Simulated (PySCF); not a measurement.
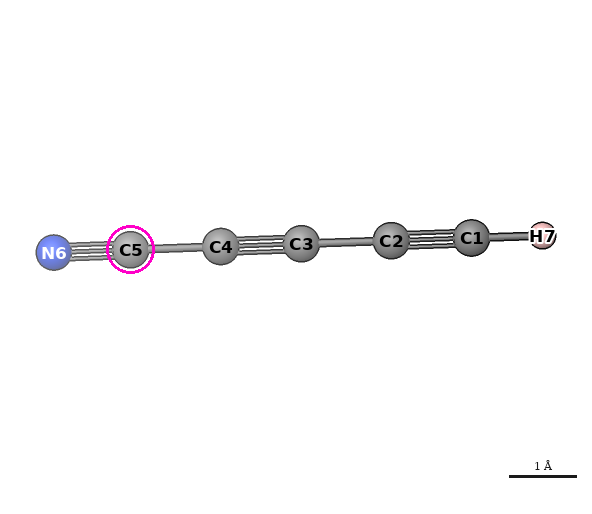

Orthographic view. Distant atoms are faded towards the background colour. The computed structure is the end point of a PBE0-D3(BJ)/def2-SVP optimisation. No frequency run is at hand to confirm it as a minimum.

Q: Which atoms are bonded to the circled atom?

A: The circled atom is C5; it is bonded to C4, N6.

Q: Which two atoms are farthest apart in space?

A: N6 and H7, 7.41 Å.

Q: What is the shortest path along bonds from the circled atom to C1?

A: C5–C4–C3–C2–C1, 4 bonds; through space the two are 5.17 Å apart.

Timing: the PBE0-D3(BJ)/def2-SVP geometry optimisation behind this (7 atoms in its input) took 14 s of wall time on one thread (processor not recorded).
